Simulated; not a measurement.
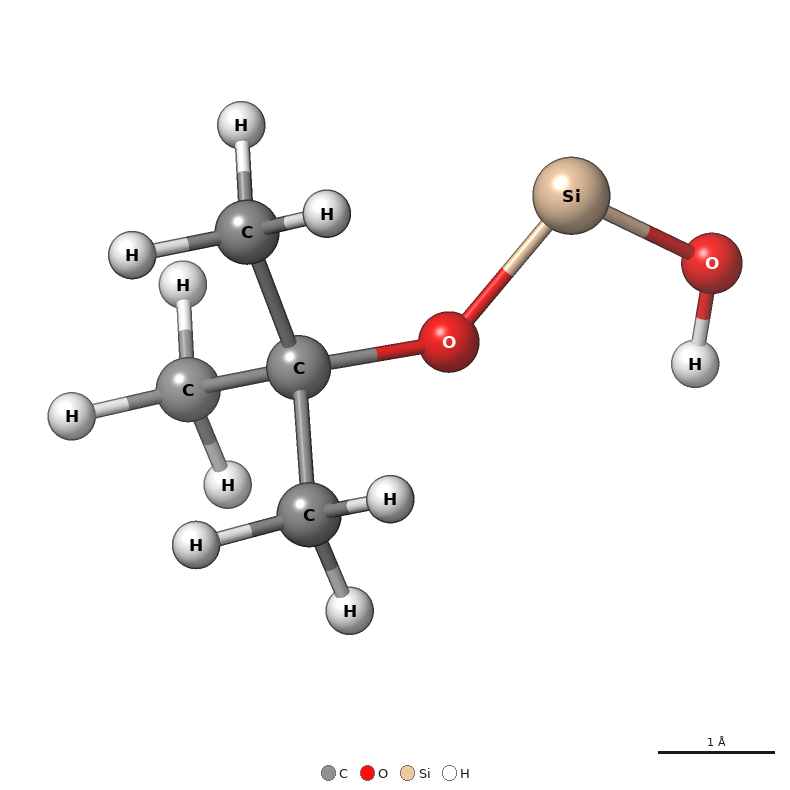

The picture shows the input geometry.

The calculation was set up as follows.

```yaml
crystal:
  periodic: [false, false, false]
  atoms:
    - {symbol: C, position_ang: [1.232995, 0.975811, 0.382623]}
    - {symbol: C, position_ang: [0.181190, -0.107908, 0.195404]}
    - {symbol: C, position_ang: [0.819236, -1.380561, -0.338600]}
    - {symbol: C, position_ang: [-0.541180, -0.378983, 1.505603]}
    - {symbol: O, position_ang: [-0.814696, 0.283481, -0.751602]}
    - {symbol: Si, position_ang: [-1.010457, 1.661003, -1.644669]}
    - {symbol: O, position_ang: [-2.393277, 1.253673, -2.442760]}
    - {symbol: H, position_ang: [1.978648, 0.648414, 1.110466]}
    - {symbol: H, position_ang: [1.746919, 1.193935, -0.556796]}
    - {symbol: H, position_ang: [0.784320, 1.902760, 0.748224]}
    - {symbol: H, position_ang: [0.056917, -2.144753, -0.501254]}
    - {symbol: H, position_ang: [1.556886, -1.768907, 0.367237]}
    - {symbol: H, position_ang: [1.320079, -1.185458, -1.289359]}
    - {symbol: H, position_ang: [-1.315672, -1.134275, 1.359731]}
    - {symbol: H, position_ang: [0.157036, -0.738036, 2.265021]}
    - {symbol: H, position_ang: [-1.014638, 0.533198, 1.875217]}
    - {symbol: H, position_ang: [-2.763203, 0.386202, -2.244187]}
basis:
  gaussian: {orbitals: "6-31G*"}
hamiltonian: {xc: {name: r2SCAN}}
md: {timestep: 0.5 fs, n_steps: 30, ensemble: nvt_nose_hoover, temperature: 300, initial_velocities: maxwell_boltzmann, seed: 481}
```

It was started with:

```sh
dft run in.yaml --threads 2 --pin off --events-out ev --progress --plain --max-ram 32768MiB --backend cpu
```

Result (its end):

```
mean field -16277.98079499 eV, -598.2047606044 hartree, gradient 2.1e-5 eV, S^2 0.000000; 1 other end points of the search recorded, 0 dependent functions left out
the calculation of the forces begins
reference -16277.98080503 eV, -598.2047609732 hartree; 32, 32 occupied and 97, 97 virtual orbitals, 1584 factors
md step    30: t =    15.00 fs  T =   128.3 K  F+E_penalty+E_count = -16277.98079499 eV  E_kin = 0.248701 eV  conserved = -16277.73444990 eV  (55 SCF iters)
Total energy: -16277.98080503 eV, -598.2047609732 hartree
Atom 0 at     1.281832     0.986369     0.303387 Å, force    -0.420516     0.009059     0.337672 eV/Å
Atom 1 at     0.186067    -0.103571     0.189107 Å, force    -0.012079    -0.678036     0.776509 eV/Å
Atom 2 at     0.884708    -1.401990    -0.313864 Å, force     0.333374    -0.491458    -0.786131 eV/Å
Atom 3 at    -0.588675    -0.399930     1.525511 Å, force     0.391025     1.125053    -0.713153 eV/Å
Atom 4 at    -0.871840     0.264193    -0.723255 Å, force     0.418782     0.138517    -0.341854 eV/Å
Atom 5 at    -1.027261     1.691602    -1.608353 Å, force     0.027469    -0.280044    -0.322513 eV/Å
Atom 6 at    -2.376538     1.248609    -2.504105 Å, force    -0.333873    -0.252363     0.864163 eV/Å
Atom 7 at     1.944459     0.788905     1.151661 Å, force    -0.077869    -0.250200     0.228376 eV/Å
Atom 8 at     1.947098     0.924752    -0.580535 Å, force    -0.506730     0.613383     0.104034 eV/Å
Atom 9 at     0.829845     1.991944     0.498922 Å, force     0.453411    -0.570517    -0.493118 eV/Å
Atom 10 at     0.215103    -2.251021    -0.559334 Å, force    -0.286588     0.626898     0.084235 eV/Å
Atom 11 at     1.561269    -1.845860     0.448018 Å, force    -0.090763     0.627336    -0.173031 eV/Å
Atom 12 at     1.491247    -1.219081    -1.256079 Å, force    -0.585392    -0.006980     0.978210 eV/Å
Atom 13 at    -1.398106    -1.087561     1.263814 Å, force    -0.008684    -0.067359     0.215178 eV/Å
Atom 14 at     0.069899    -0.828544     2.283109 Å, force     0.026547    -0.101498     0.108582 eV/Å
Atom 15 at    -1.033631     0.553455     1.918588 Å, force     0.303250    -0.706625    -0.269934 eV/Å
Atom 16 at    -2.864652     0.527500    -2.034738 Å, force     0.368638     0.264833    -0.597224 eV/Å
Dipole moment:     0.167846    -0.357048     0.453309 e Å
```

Self-consistency was reached.

Cost: the run behind this (17 atoms in its input) took 2.5 min (wall time) on 2 threads of AMD EPYC 7R13. The host was shared, and the program was a development build.
